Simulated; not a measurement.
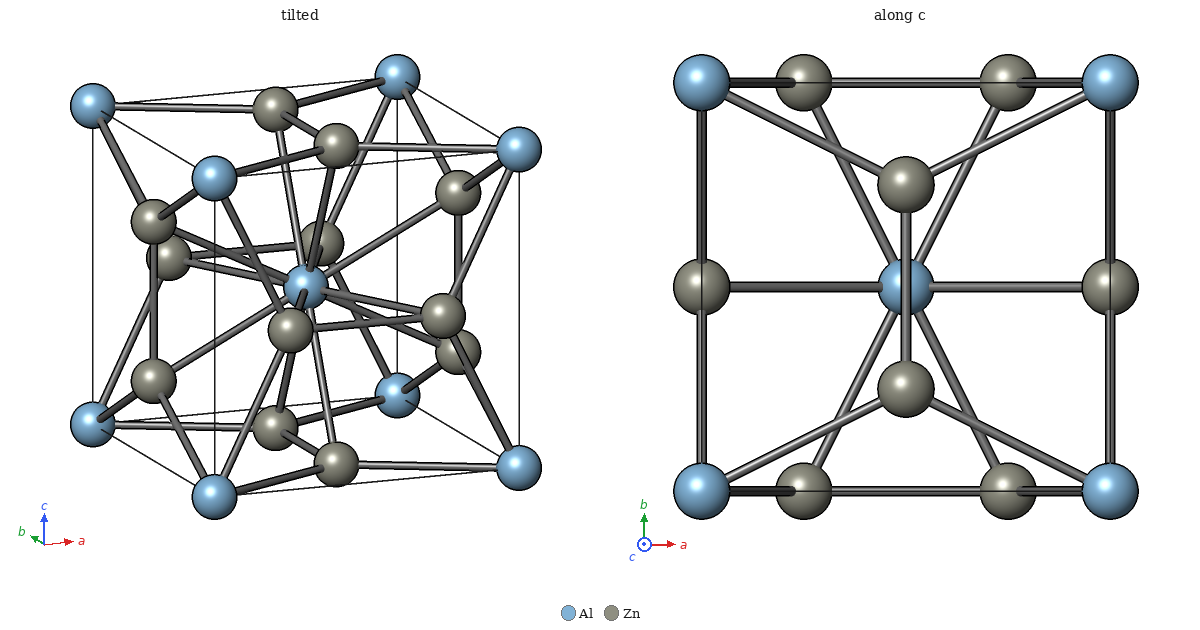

Drawn in the ball-and-stick manner and seen slightly off an axis and along the c axis. One conventional unit cell is outlined, and atoms on its boundary appear in each equivalent place.

AlZn3, Cr₃Si (A15) type, space group Pm-3n (No. 223), a = 5.040 Å, b = 5.040 Å, c = 5.040 Å, α = 90.00°, β = 90.00°, γ = 90.00°. The structure comes from a structure type filled with these elements by a generator (whether the compound takes this form wasn't checked). Earlier steps of the study may have refined or changed the cell and positions. The program was used for an electronic-structure calculation on it.

This one geometry was computed with an electronic-structure code (DFT, plane waves, PAW) at three levels of theory: r2SCAN, PBE and PBEsol.

Which level gives the highest pressure at this volume, and what does that say about its equilibrium volume?

Highest: PBE (0.0 GPa), which points to the largest equilibrium volume. Lowest, with the smallest volume: r2SCAN (-3.6 GPa) and PBEsol (-3.9 GPa). Levels within 0.5 GPa of each other can't be told apart.

How does the band gap change with the level of theory?

All levels give a metal.

Collect the results in a table.

| level | cutoff (eV) | k-mesh of the run's cell | gap (eV) | pressure (GPa) |
| --- | --- | --- | --- | --- |
| r2SCAN | 500 | 8×8×8 | metal | -3.6 |
| PBE | 420 | 8×8×8 | metal | 0.0 |
| PBEsol | 420 | 8×8×8 | metal | -3.9 |

Gaps are taken on the k-mesh, the band path or extra points of each run.

Wall times with 8 atoms in the input: PBEsol single point, 87 s; PBE single point, 88 s; r2SCAN single point, 2.3 min. They ran on one thread of Arm Neoverse V2. Launch command: `dft run input.yaml --threads 1 --pin off --max-ram 2048MiB --backend cpu --events-out ev --progress --plain --runs-dir out`. The times give a sense of scale, and aren't a controlled comparison. The hosts were shared, and the program was a development build.
